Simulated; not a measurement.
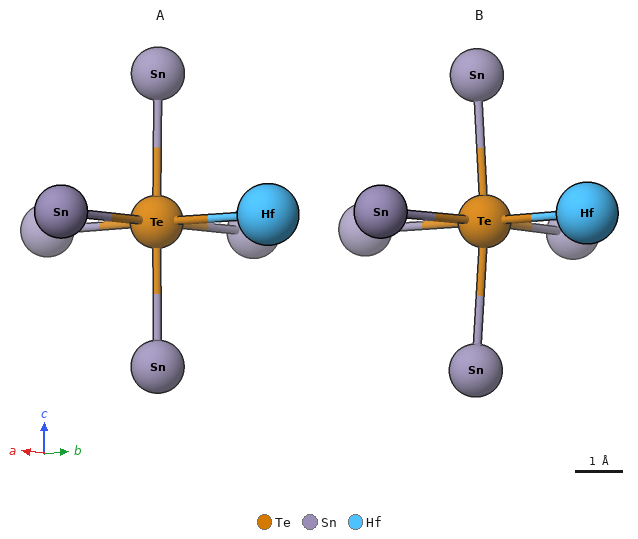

Two geometries of a defect cell of composition Te₃₂Sn₃₁Hf, drawn at one scale. One is the start of a relaxation, the other its converged end. The picture is a ball-and-stick view of the atoms within 4.2 Å of the atom that moves most (axes of the cell of the calculation (origin shifted)), seen from a free direction.

Method: DFT, PBEsol, PAW, plane waves. (plane-wave cutoff 420 eV; k-point mesh 1 × 1 × 1; mesh shifted by (0.25, 0.25, 0.25); collinear spin; atoms relaxed in a fixed cell; force threshold 0.03 eV/Å; at most 80 steps)

> Which one is relaxed?

Structure B is the relaxed one. The energy falls by 0.862 eV per cell of the calculation in 4 geometry steps. The largest force component goes from 1.1 to 0.0055 eV/Å. The largest moves, 0.23 Å, are those of Te atoms. Largest moves by element: Te 0.23 Å, Sn 0.11 Å, Hf 0.03 Å. The cell doesn't change. Some distances before and after: Sn–Te 3.090 → 3.361 Å, Hf–Te 3.149 → 2.921 Å, Sn–Te 3.101 → 3.188 Å, Sn–Te 3.137 → 3.189 Å. Among the angles between lasting bonds that change: Sn–Te–Sn 179.1° → 171.5°, Sn–Te–Hf 89.3° → 95.1°, Sn–Te–Hf 89.7° → 95.0°. Cost: 15 s on 1 × NVIDIA GB200 with 8 threads of Arm Neoverse-V2, peak memory 2.5 GiB.
